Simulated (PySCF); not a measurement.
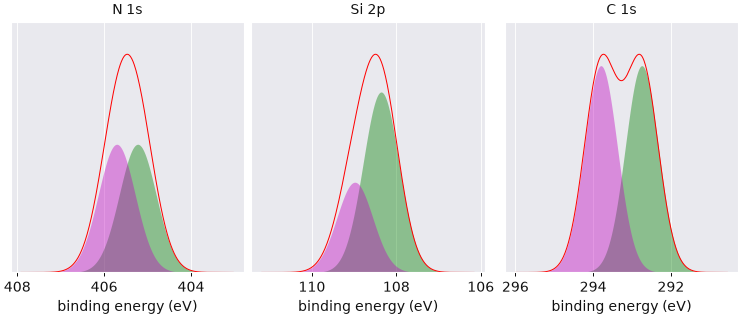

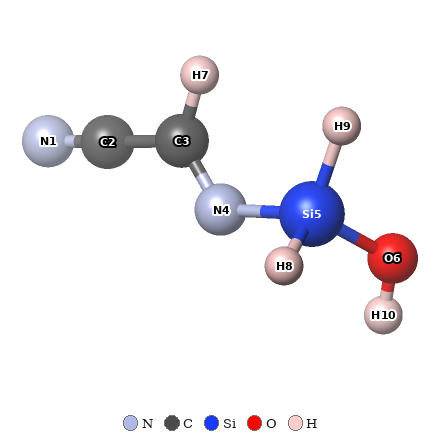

Simulated XPS of C₂H₄N₂OSi, SMILES N#C/C=N/[SiH2]O. Vertical core-electron binding energies by ΔSCF (SCAN, pcX-1 on the ionised atom, pcseg-1 elsewhere, spin-free X2C; PySCF 2.14.0, at a PBE0-D3(BJ)/def2-SVP geometry (no frequency check)), gas phase, against the vacuum level. One atom of each kind was ionised; within a panel, areas follow the number of like atoms and 2j + 1 (2p levels are split by first-order spin-orbit coupling, an approximation), each panel is scaled alone, Gaussians of 1.0 eV full width. Only the regions named are shown. Lines closer than the width merge in the curve.

### Which atoms give which peak?

```csv
level,atoms,binding energy (eV)
N 1s,N1,405.7
N 1s,N4,405.2
Si 2p1/2,Si5,109.0
Si 2p3/2,Si5,108.4
C 1s,C3,293.8
C 1s,C2,292.7
```

### How large is the chemical shift across the N 1s region?

0.5 eV, from N4 at 405.2 eV to N1 at 405.7 eV.

Caveats: one conformer of a flexible molecule.

Run time: the PySCF run behind this (10 atoms in its input) took 30 s of wall time on one thread of Arm Neoverse V2, with a peak memory of 0.55 GiB. The host was shared with other jobs.
